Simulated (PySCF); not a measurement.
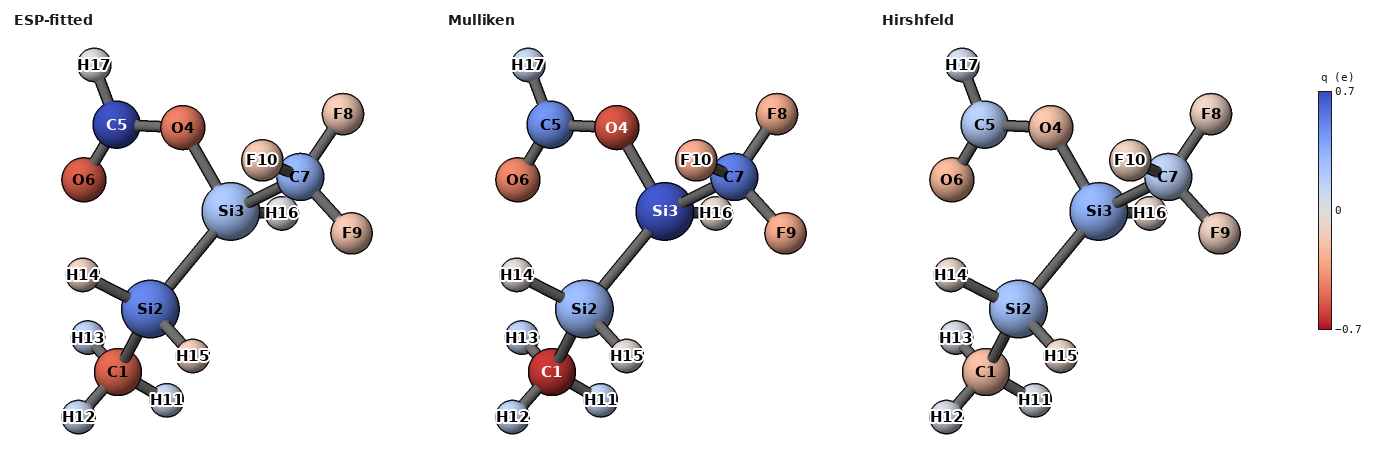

Atomic charges of one calculation by 3 schemes, on one colour scale. The computed structure is the end point of a GFN2-xTB optimisation. No frequency run is at hand to confirm it as a minimum. Level of theory: PBE0/pcSseg-1 (PySCF 2.14.0).

Question: Which scheme gives the most polar picture (largest mean size of the charges)?

Answer: The Mulliken charges are the largest in size here, and the Hirshfeld charges the smallest.

Question: On which atom do the schemes disagree most?

Answer: On C5 (from 0.19 to 0.68 e).

List the charges (e), one line for each set of equivalent atoms.

```tsv
atom	ESP-fitted	Mulliken	Hirshfeld
C1	−0.50	−0.62	−0.21
Si2	0.51	0.30	0.26
Si3	0.23	0.66	0.32
O4	−0.43	−0.55	−0.18
C5	0.68	0.46	0.19
O6	−0.53	−0.41	−0.23
C7	0.31	0.53	0.16
F8	−0.14	−0.27	−0.10
F9	−0.17	−0.28	−0.11
F10	−0.16	−0.28	−0.11
H11	0.11	0.14	0.04
H12	0.13	0.15	0.05
H13	0.16	0.17	0.04
H14	−0.11	−0.03	−0.07
H15	−0.13	−0.03	−0.07
H16	0.01	−0.05	−0.06
H17	0.02	0.12	0.07
```

The geometry is semi-empirical. Around Si such bond lengths and angles can be off by a tenth of an ångström or more and by several degrees, and values that hang on the shape move with them.

Timing: the PBE0/pcSseg-1 NMR shielding run behind this (17 atoms in its input) took 85 s of wall time on one thread of Intel Xeon at 2.7 GHz, with a peak memory of 0.95 GiB. The host was shared, so the time is rough.
